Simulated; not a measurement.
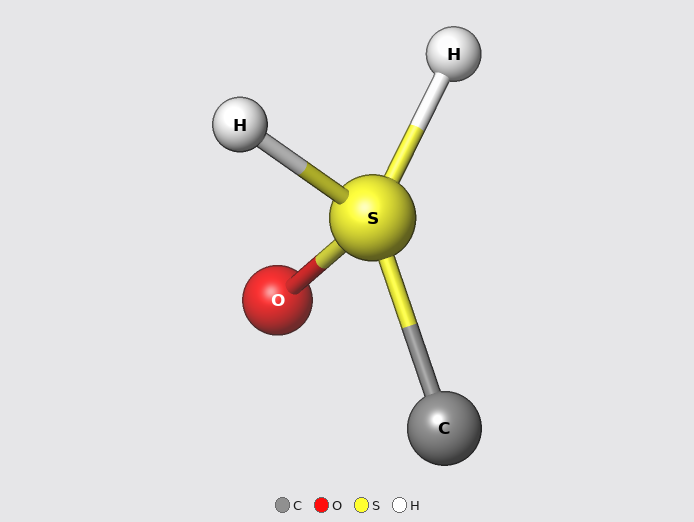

Computed geometry: PBE-D4/def2-SVP optimisation. No frequency run is at hand to confirm it as a minimum. Properties computed with RKS PBE-D4/def2-SVP.

What does the calculation give?

The species is CH₂OS.
- dipole moment: 4.53 D

The run behind this (5 atoms in its input) needed 7.5 s on 2 threads of Arm Neoverse V2. The host was shared with other jobs. The program was a development build.
